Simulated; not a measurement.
# La on Pt(100): change of the work function, part 2 of 3

How does La on the hollow site change the work function of Pt(100) as the layer fills?

Plane-wave DFT, PBE, built-in PAW.

So far, work function, upper face (eV): step 2 (the clean slab) 5.66.

## (3) Adsorbate added, k-mesh 4×4×1, coverage 0.111 ML

System of this step: La/Pt(100). The cell holds 37 atoms: 36 Pt and 1 La. Its edges and angles: a = 8.316 Å, b = 8.316 Å, c = 26.878 Å, α = 90.0°, β = 90.0°, γ = 90.0°. Vacuum lies along c.

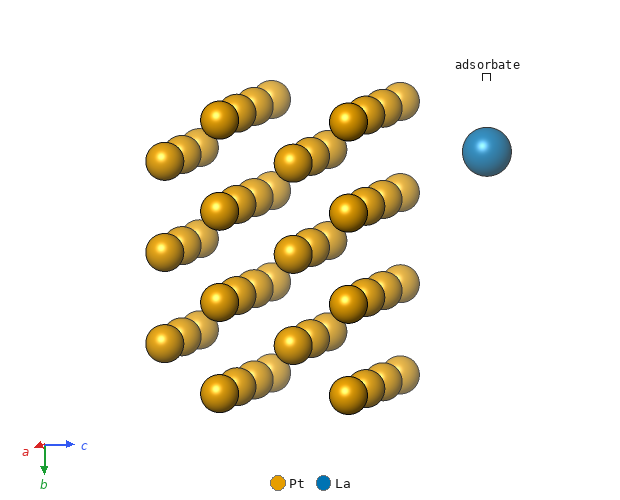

The cell of this step (platinum orange, lanthanum blue). Some periodic images of atoms are drawn too.

The clean slab as it ended is repeated in the plane and the adsorbate is set on one face; the cell's size fixes the coverage, and the k-mesh shrinks with it to keep the sampling density about even. Adsorbate and upper layers relax, since the dipole depends on the height.

input.yaml reads:

```yaml
crystal:
  lattice:
    - [8.3155757469, 0.0, 0.0]
    - [0.0, 8.3155757469, 0.0]
    - [0.0, 0.0, 26.877844561]
  atoms:
    - { symbol: Pt, position: [0.1666666667, 0.1666666667, 0.3348482792] }
    - { symbol: Pt, position: [0.0, 0.0, 0.4077707933] }
    - { symbol: Pt, position: [0.1666666667, 0.1666666667, 0.4823697164] }
    - { symbol: Pt, position: [0.0, 0.0, 0.5557921078] }
    - { symbol: Pt, position: [0.1666666667, 0.5, 0.3348482792] }
    - { symbol: Pt, position: [0.0, 0.3333333333, 0.4077707933] }
    - { symbol: Pt, position: [0.1666666667, 0.5, 0.4823697164] }
    - { symbol: Pt, position: [0.0, 0.3333333333, 0.5557921078] }
    - { symbol: Pt, position: [0.1666666667, 0.8333333333, 0.3348482792] }
    - { symbol: Pt, position: [0.0, 0.6666666667, 0.4077707933] }
    - { symbol: Pt, position: [0.1666666667, 0.8333333333, 0.4823697164] }
    - { symbol: Pt, position: [0.0, 0.6666666667, 0.5557921078] }
    - { symbol: Pt, position: [0.5, 0.1666666667, 0.3348482792] }
    - { symbol: Pt, position: [0.3333333333, 0.0, 0.4077707933] }
    - { symbol: Pt, position: [0.5, 0.1666666667, 0.4823697164] }
    - { symbol: Pt, position: [0.3333333333, 0.0, 0.5557921078] }
    - { symbol: Pt, position: [0.5, 0.5, 0.3348482792] }
    - { symbol: Pt, position: [0.3333333333, 0.3333333333, 0.4077707933] }
    - { symbol: Pt, position: [0.5, 0.5, 0.4823697164] }
    - { symbol: Pt, position: [0.3333333333, 0.3333333333, 0.5557921078] }
    - { symbol: Pt, position: [0.5, 0.8333333333, 0.3348482792] }
    - { symbol: Pt, position: [0.3333333333, 0.6666666667, 0.4077707933] }
    - { symbol: Pt, position: [0.5, 0.8333333333, 0.4823697164] }
    - { symbol: Pt, position: [0.3333333333, 0.6666666667, 0.5557921078] }
    - { symbol: Pt, position: [0.8333333333, 0.1666666667, 0.3348482792] }
    - { symbol: Pt, position: [0.6666666667, 0.0, 0.4077707933] }
    - { symbol: Pt, position: [0.8333333333, 0.1666666667, 0.4823697164] }
    - { symbol: Pt, position: [0.6666666667, 0.0, 0.5557921078] }
    - { symbol: Pt, position: [0.8333333333, 0.5, 0.3348482792] }
    - { symbol: Pt, position: [0.6666666667, 0.3333333333, 0.4077707933] }
    - { symbol: Pt, position: [0.8333333333, 0.5, 0.4823697164] }
    - { symbol: Pt, position: [0.6666666667, 0.3333333333, 0.5557921078] }
    - { symbol: Pt, position: [0.8333333333, 0.8333333333, 0.3348482792] }
    - { symbol: Pt, position: [0.6666666667, 0.6666666667, 0.4077707933] }
    - { symbol: Pt, position: [0.8333333333, 0.8333333333, 0.4823697164] }
    - { symbol: Pt, position: [0.6666666667, 0.6666666667, 0.5557921078] }
    - { symbol: La, position: [0.1666666667, 0.1666666667, 0.6651517208] }
kpoints:
  mp_grid: { grid: [4, 4, 1] }
hamiltonian:
  xc: pbe
scf:
  occupations: { method: fermi_dirac, width: 0.1 }
  convergence: { dr2_threshold: 1.0e-08 }
efield:
  axis: 3
  dipole_correction: true
  ramp_position: 0.97
  ramp_width: 0.06
relax:
  f_tol: 0.02
  max_steps: 60
  constraints:
    - { sites: [0, 1, 4, 5, 8, 9, 12, 13, 16, 17, 20, 21, 24, 25, 28, 29, 32, 33] }
output:
  write_potential: true
  write_density: true
  volumetric_format: npy
```

On the command line:

```bash
$ dft run input.yaml --threads 4 --pin off --max-ram 16384MiB --backend cpu --events-out ev --progress --plain --runs-dir out
```

Numbers of over 12 decimals in the logs are rounded to 6 here.

Output:

```text
[...]
Crystal: 37 atoms, lattice volume = 1858.571 Å³
Basis set: ecut = 420 eV, 36241 PW (Γ), exchange–correlation on 120×120×360 points (8 copies of the dense FFT grid, shifted against one another)
Bands: 396, of which v1, the nominal top of the filled ones, is band 330 counted from 1 (329 counted from 0)
Symmetry: 8 space group operations
[...]
k-points: 6 of 16
[...]
SCF iter   1: F=—  HF=-457065.412878 eV  |F-HF|=—  |Δ(HF+E_count)|=         —  Δρ=1.91e-2  dr2=3.30e1  ethr=1.77e-3  p=1.020 e·Å  D=9.93e-2 V/Å  ΔV_dip=-2.67 eV  dr2_dipole=2.67e-1  V_vac-E_F(+/−)=2.46/5.13 eV  ⟨swp⟩=7.3  Hψ=9443  notcnv=0  defer=81
[...]
SCF iter  14: F=-457064.935183 eV  HF=-457064.935183 eV  |F-HF|=5.82e-10  |Δ(HF+E_count)|=   6.17e-9  Δρ=2.78e-7  dr2=4.04e-9  ethr=1.52e-12  p=1.254 e·Å  D=1.22e-1 V/Å  ΔV_dip=-3.28 eV  dr2_dipole=4.83e-11  V_vac-E_F(+/−)=2.38/5.66 eV  ⟨swp⟩=9.2  Hψ=15012  notcnv=0
SCF 1 converged in 14 iterations: F = -457064.935183 eV  dr2 = 4.04e-9
[...]
relax step   1: F+E_penalty+E_count = -457064.93518319 eV  Δ(F+E_penalty+E_count) = +0.000e0 eV  max|allowed force component| = 4.045e0 eV/Å  Δτ_max = 0.0000 Å  (14 SCF iters, accepted)
[...]
SCF iter  12: F=-457065.932868 eV  HF=-457065.932868 eV  |F-HF|=1.02e-8  |Δ(HF+E_count)|=   1.92e-8  Δρ=2.18e-7  dr2=1.37e-9  ethr=1.52e-12  p=1.278 e·Å  D=1.24e-1 V/Å  ΔV_dip=-3.34 eV  dr2_dipole=1.89e-13  V_vac-E_F(+/−)=2.32/5.66 eV  ⟨swp⟩=8.5  Hψ=14213  notcnv=0
SCF 2 converged in 12 iterations: F = -457065.932868 eV  dr2 = 1.37e-9
relax step   2: F+E_penalty+E_count = -457065.93286813 eV  Δ(F+E_penalty+E_count) = -9.977e-1 eV  max|allowed force component| = 4.226e0 eV/Å  Δτ_max = 0.1950 Å  (12 SCF iters, accepted)
SCF iter   1: F=—  HF=-457066.901369 eV  |F-HF|=—  |Δ(HF+E_count)|=         —  Δρ=2.46e-3  dr2=5.48e-1  ethr=7.26e-4  p=1.278 e·Å  D=1.24e-1 V/Å  ΔV_dip=-3.34 eV  dr2_dipole=1.41e-1  V_vac-E_F(+/−)=2.33/5.67 eV  ⟨swp⟩=5.8  Hψ=6185  notcnv=0  defer=70
[...]
SCF iter  12: F=-457066.871742 eV  HF=-457066.871742 eV  |F-HF|=1.01e-8  |Δ(HF+E_count)|=   4.54e-8  Δρ=1.54e-7  dr2=1.35e-9  ethr=1.52e-12  p=1.252 e·Å  D=1.22e-1 V/Å  ΔV_dip=-3.28 eV  dr2_dipole=3.07e-10  V_vac-E_F(+/−)=2.39/5.66 eV  ⟨swp⟩=9.0  Hψ=14535  notcnv=0
SCF 3 converged in 12 iterations: F = -457066.871742 eV  dr2 = 1.35e-9
[...]
relax step   3: F+E_penalty+E_count = -457066.87174233 eV  Δ(F+E_penalty+E_count) = -9.389e-1 eV  max|allowed force component| = 3.903e0 eV/Å  Δτ_max = 0.1950 Å  (12 SCF iters, accepted)
[...]
relax step   4: F+E_penalty+E_count = -457067.61920737 eV  Δ(F+E_penalty+E_count) = -7.475e-1 eV  max|allowed force component| = 2.577e0 eV/Å  Δτ_max = 0.1950 Å  (12 SCF iters, accepted)
[...]
relax step   5: F+E_penalty+E_count = -457067.96506745 eV  Δ(F+E_penalty+E_count) = -3.459e-1 eV  max|allowed force component| = 5.435e-1 eV/Å  Δτ_max = 0.1949 Å  (12 SCF iters, accepted)
[...]
relax step   6: F+E_penalty+E_count = -457067.98840213 eV  Δ(F+E_penalty+E_count) = -2.333e-2 eV  max|allowed force component| = 2.125e-1 eV/Å  Δτ_max = 0.1641 Å  (13 SCF iters, accepted)
[...]
relax step   7: F+E_penalty+E_count = -457068.01584046 eV  Δ(F+E_penalty+E_count) = -2.744e-2 eV  max|allowed force component| = 3.665e-2 eV/Å  Δτ_max = 0.0589 Å  (11 SCF iters, accepted)
SCF iter   1: F=—  HF=-457068.017127 eV  |F-HF|=—  |Δ(HF+E_count)|=         —  Δρ=9.95e-5  dr2=1.01e-3  ethr=1.99e-7  p=0.978 e·Å  D=9.52e-2 V/Å  ΔV_dip=-2.56 eV  dr2_dipole=3.47e-4  V_vac-E_F(+/−)=3.11/5.67 eV  ⟨swp⟩=4.7  Hψ=5453  notcnv=0  defer=137
[...]
SCF iter   8: F=-457068.015962 eV  HF=-457068.015962 eV  |F-HF|=1.54e-8  |Δ(HF+E_count)|=   3.46e-8  Δρ=2.91e-7  dr2=3.61e-9  ethr=1.52e-12  p=0.976 e·Å  D=9.50e-2 V/Å  ΔV_dip=-2.55 eV  dr2_dipole=1.06e-10  V_vac-E_F(+/−)=3.12/5.67 eV  ⟨swp⟩=8.8  Hψ=14557  notcnv=0
SCF 8 converged in 8 iterations: F = -457068.015962 eV  dr2 = 3.61e-9
relax step   8: F+E_penalty+E_count = -457068.01596225 eV  Δ(F+E_penalty+E_count) = -1.218e-4 eV  max|allowed force component| = 3.248e-3 eV/Å  Δτ_max = 0.0029 Å  (8 SCF iters, accepted)
NSCF: frozen V_eff on 6 k-points
[...]
SCF converged after 8 iterations
Free energy (F): -457068.015962 eV
[...]
Internal energy: -457066.051346 eV  (E = F + TS)
E sigma→0 (E₀):  -457067.033654 eV
Entropy (-TS):   -1.964617 eV (-53.098 meV/atom)
Fermi energy:    3.984627 eV
Dipole field:    D = 0.095027 V/Å  (p = 0.976032 e·Å, saw-weighted, corrected)
Work function:   Φ+ = 3.1158 eV   Φ− = 5.6699 eV
[...]
--- Forces (eV/Å), atoms counted from 1 ---
  atom   1  Pt     0.00000000     0.00000000    -0.05803631
  atom   2  Pt     0.07194181     0.07194181     0.22521588
  atom   3  Pt     0.00000000     0.00000000    -0.00226500
  atom   4  Pt    -0.00122829    -0.00122829     0.00067112
  atom   5  Pt     0.00000000     0.01289907    -0.07583346
  atom   6  Pt     0.07194181    -0.07194181     0.22521588
  atom   7  Pt     0.00000000    -0.00083819    -0.00071638
  atom   8  Pt    -0.00122829     0.00122829     0.00067112
  atom   9  Pt     0.00000000    -0.01289907    -0.07583346
  atom  10  Pt     0.02384079     0.00000000     0.07406746
  atom  11  Pt     0.00000000     0.00083819    -0.00071638
  atom  12  Pt     0.00146847     0.00000000    -0.00002372
  atom  13  Pt     0.01289907     0.00000000    -0.07583346
  atom  14  Pt    -0.07194181     0.07194181     0.22521588
  atom  15  Pt    -0.00083819     0.00000000    -0.00071638
  atom  16  Pt     0.00122829    -0.00122829     0.00067112
  atom  17  Pt     0.02684455     0.02684455    -0.10426114
  atom  18  Pt    -0.07194181    -0.07194181     0.22521588
  atom  19  Pt     0.00076547     0.00076547    -0.00016341
  atom  20  Pt     0.00122829     0.00122829     0.00067112
  atom  21  Pt     0.02684455    -0.02684455    -0.10426114
  atom  22  Pt    -0.02384079     0.00000000     0.07406746
  atom  23  Pt     0.00076547    -0.00076547    -0.00016341
  atom  24  Pt    -0.00146847     0.00000000    -0.00002372
  atom  25  Pt    -0.01289907     0.00000000    -0.07583346
  atom  26  Pt     0.00000000     0.02384079     0.07406746
  atom  27  Pt     0.00083819     0.00000000    -0.00071638
  atom  28  Pt     0.00000000     0.00146847    -0.00002372
  atom  29  Pt    -0.02684455     0.02684455    -0.10426114
  atom  30  Pt     0.00000000    -0.02384079     0.07406746
  atom  31  Pt    -0.00076547     0.00076547    -0.00016341
  atom  32  Pt     0.00000000    -0.00146847    -0.00002372
  atom  33  Pt    -0.02684455    -0.02684455    -0.10426114
  atom  34  Pt    -0.00000000     0.00000000    -0.41468784
  atom  35  Pt    -0.00076547    -0.00076547    -0.00016341
  atom  36  Pt    -0.00000000     0.00000000    -0.00324780
  atom  37  La    -0.00000000     0.00000000     0.00240264
  max |Σ_I F_I| component: 8.90e-6 eV/Å
--- Band table (eV; the first three rows and the last of 6) ---
  k-point 0: bands = [... 326 lower, 3.6859, 3.7865, 3.8449, 3.8936, 3.8936, 3.9144, 3.9630, 3.9870, ... 62 higher]
  k-point 1: bands = [... 326 lower, 3.8774, 3.8880, 3.9378, 3.9398, 3.9689, 3.9726, 3.9962, 4.0005, ... 62 higher]
  k-point 2: bands = [... 326 lower, 3.9058, 3.9278, 3.9520, 3.9607, 3.9840, 3.9849, 4.0810, 4.1059, ... 62 higher]
  k-point 5: bands = [... 326 lower, 4.0217, 4.0238, 4.0742, 4.0742, 4.1330, 4.1339, 4.4496, 4.5118, ... 62 higher]
--- Relaxed structure (8 steps of the walk, 8 accepted, 0 SCFs on fresh bases) ---
  F+E_penalty+E_count = -457068.01596225 eV   max|allowed force component| = 3.248e-3 eV/Å
  atoms:
    - { symbol: Pt, position: [0.166667, 0.166667, 0.3348482792] }
    - { symbol: Pt, position: [1.6666659794015238e-11, 1.6666659794015238e-11, 0.407771] }
    - { symbol: Pt, position: [0.166667, 0.166667, 0.484687] }
    - { symbol: Pt, position: [-0.00403508, -0.00403508, 0.559679] }
    - { symbol: Pt, position: [0.166667, 0.500000, 0.3348482792] }
    - { symbol: Pt, position: [1.6666659794015238e-11, 0.333333, 0.407771] }
    - { symbol: Pt, position: [0.166667, 0.498927, 0.482898] }
    - { symbol: Pt, position: [-0.00403508, 0.337368, 0.559679] }
    - { symbol: Pt, position: [0.166667, 0.833333, 0.3348482792] }
    - { symbol: Pt, position: [1.6666659794015238e-11, 0.666667, 0.407771] }
    - { symbol: Pt, position: [0.166667, 0.834407, 0.482898] }
    - { symbol: Pt, position: [-0.00084487, 0.666667, 0.556032] }
    - { symbol: Pt, position: [0.500000, 0.166667, 0.3348482792] }
    - { symbol: Pt, position: [0.333333, 1.6666659794015238e-11, 0.407771] }
    - { symbol: Pt, position: [0.498927, 0.166667, 0.482898] }
    - { symbol: Pt, position: [0.337368, -0.00403508, 0.559679] }
    - { symbol: Pt, position: [0.500000, 0.500000, 0.3348482792] }
    - { symbol: Pt, position: [0.333333, 0.333333, 0.407771] }
    - { symbol: Pt, position: [0.500088, 0.500088, 0.481968] }
    - { symbol: Pt, position: [0.337368, 0.337368, 0.559679] }
    - { symbol: Pt, position: [0.500000, 0.833333, 0.3348482792] }
    - { symbol: Pt, position: [0.333333, 0.666667, 0.407771] }
    - { symbol: Pt, position: [0.500088, 0.833246, 0.481968] }
    - { symbol: Pt, position: [0.334178, 0.666667, 0.556032] }
    - { symbol: Pt, position: [0.833333, 0.166667, 0.3348482792] }
    - { symbol: Pt, position: [0.666667, 1.6666659794015238e-11, 0.407771] }
    - { symbol: Pt, position: [0.834407, 0.166667, 0.482898] }
    - { symbol: Pt, position: [0.666667, -0.00084487, 0.556032] }
    - { symbol: Pt, position: [0.833333, 0.500000, 0.3348482792] }
    - { symbol: Pt, position: [0.666667, 0.333333, 0.407771] }
    - { symbol: Pt, position: [0.833246, 0.500088, 0.481968] }
    - { symbol: Pt, position: [0.666667, 0.334178, 0.556032] }
    - { symbol: Pt, position: [0.833333, 0.833333, 0.3348482792] }
    - { symbol: Pt, position: [0.666667, 0.666667, 0.407771] }
    - { symbol: Pt, position: [0.833246, 0.833246, 0.481968] }
    - { symbol: Pt, position: [0.666667, 0.666667, 0.555939] }
    - { symbol: La, position: [0.166667, 0.166667, 0.632161] }
```

Elapsed: 29 min, on 4 threads of Arm Neoverse V1, shared host; peak memory 12 GiB.

Step by step:

```
step  energy less that of the first step (eV)  largest force component (eV/Å)
   1                                   0.0000                          4.0446
   2                                  -0.9977                          4.2263
   3                                  -1.9366                          3.9034
   4                                  -2.6840                          2.5773
   5                                  -3.0299                          0.5435
   6                                  -3.0532                          0.2125
   7                                  -3.0807                          0.0367
   8                                  -3.0808                          0.0032
```

Forces are held to the 8 operations that the run works with; a distortion that breaks them can't arise in this run.

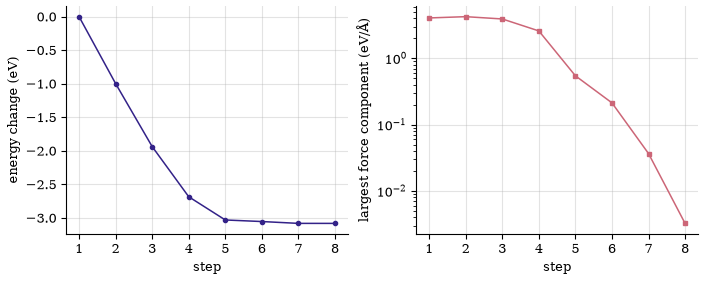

Energy and largest force along the relaxation.

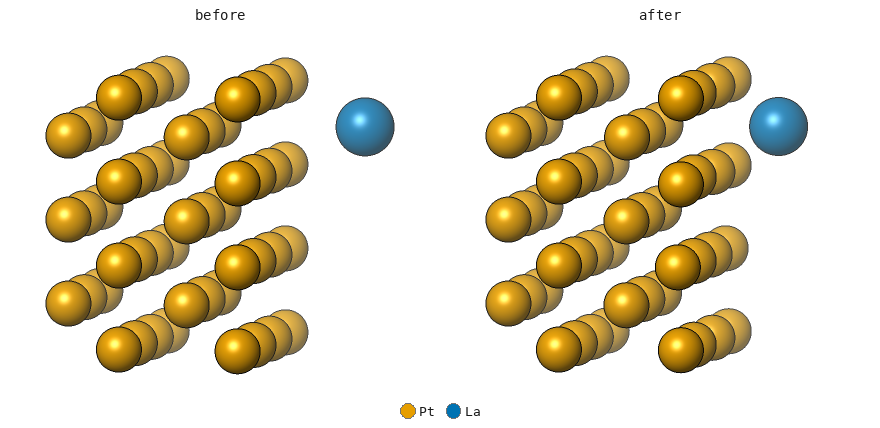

The structure before and after the relaxation, drawn at the same scale.

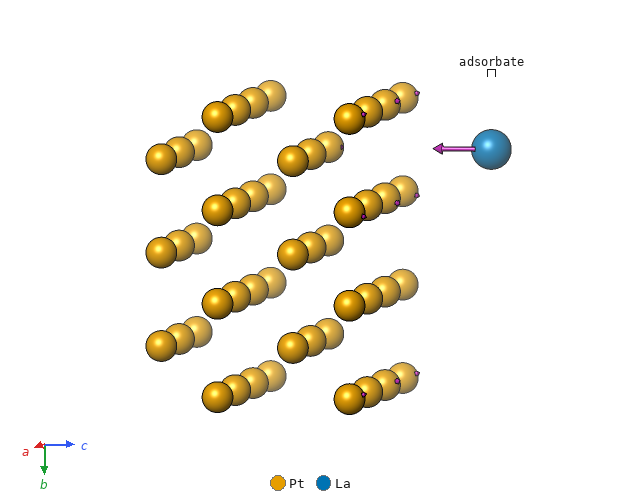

Displacements in the relaxation, exaggerated; the longest in the cell stands for 0.89 Å. Some periodic images of atoms are drawn too.

The atoms that moved most (Å):

```csv
atom,dx,dy,dz,length
La37,0.000,0.000,-0.887,0.887
Pt4,-0.034,-0.034,0.104,0.115
Pt16,0.034,-0.034,0.104,0.115
Pt8,-0.034,0.034,0.104,0.115
Pt20,0.034,0.034,0.104,0.115
Pt3,0.000,0.000,0.062,0.062
Pt27,0.009,0.000,0.014,0.017
Pt11,0.000,0.009,0.014,0.017
```

Final coordinates:

```xyz
37
Lattice="8.3156 0.0000 0.0000 0.0000 8.3156 0.0000 0.0000 0.0000 26.8778" Properties=species:S:1:pos:R:3
Pt    1.3859    1.3859    9.0000
Pt    0.0000    0.0000   10.9600
Pt    1.3859    1.3859   13.0273
Pt   -0.0336   -0.0336   15.0430
Pt    1.3859    4.1578    9.0000
Pt    0.0000    2.7719   10.9600
Pt    1.3859    4.1489   12.9793
Pt   -0.0336    2.8054   15.0430
Pt    1.3859    6.9296    9.0000
Pt    0.0000    5.5437   10.9600
Pt    1.3859    6.9386   12.9793
Pt   -0.0070    5.5437   14.9449
Pt    4.1578    1.3859    9.0000
Pt    2.7719    0.0000   10.9600
Pt    4.1489    1.3859   12.9793
Pt    2.8054   -0.0336   15.0430
Pt    4.1578    4.1578    9.0000
Pt    2.7719    2.7719   10.9600
Pt    4.1585    4.1585   12.9543
Pt    2.8054    2.8054   15.0430
Pt    4.1578    6.9296    9.0000
Pt    2.7719    5.5437   10.9600
Pt    4.1585    6.9289   12.9543
Pt    2.7789    5.5437   14.9449
Pt    6.9296    1.3859    9.0000
Pt    5.5437    0.0000   10.9600
Pt    6.9386    1.3859   12.9793
Pt    5.5437   -0.0070   14.9449
Pt    6.9296    4.1578    9.0000
Pt    5.5437    2.7719   10.9600
Pt    6.9289    4.1585   12.9543
Pt    5.5437    2.7789   14.9449
Pt    6.9296    6.9296    9.0000
Pt    5.5437    5.5437   10.9600
Pt    6.9289    6.9289   12.9543
Pt    5.5437    5.5437   14.9424
La    1.3859    1.3859   16.9911
```

Numbers from this step:

```yaml
energy_at_zero_smearing: -457067.0337 eV
work_function_upper_face: 3.116 eV
work_function_lower_face: 5.670 eV
dipole_along_the_normal: 0.9760 e·Å
step_between_the_vacuum_levels: -2.554 eV
```

Running mean over 1.96 Å of the planar mean; the ramp of the sawtooth is left out. The electron's electrostatic potential energy less the Fermi level by z:

| z (Å) | electron's electrostatic potential energy less the Fermi level (eV) |
| --- | --- |
| 4 | 5.67 |
| 6 | 5.63 |
| 8 | -3.02 |
| 10 | -12.0 |
| 12 | -11.6 |
| 14 | -11.3 |
| 16 | -4.28 |
| 18 | 2.39 |
| 20 | 3.11 |
| 22 | 3.12 |

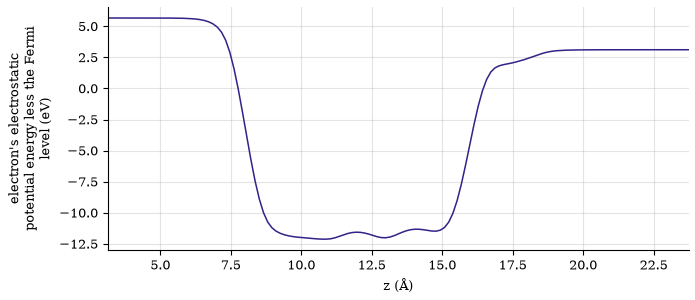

Electron's electrostatic potential energy less the Fermi level, plotted against z.

The relaxation took 8 steps and lowered the energy by 3.1 eV; the largest force on the free atoms ends at 0.0032 eV/Å.

The covered face has 3.12 eV, -2.54 eV against the clean one; the bare back face has moved by +0.02 eV, a measure of how thin the slab is.

[end of part 2 of 3]

[Logs are printed without paths, hosts, clocks, repeated set-up lines and the standing remarks that a program may print on its own settings, such as how far it seeks lower states.]

[Hosts, paths, dates, database ids (printed as entryN), source tags and the programs' standing remarks are cut or masked in the printed files.]

[Maps of the electrostatic potential energy from the program leave out the sawtooth potential of an applied field or a dipole correction, so their vacuum need not be flat; planar profiles and work functions include it.]
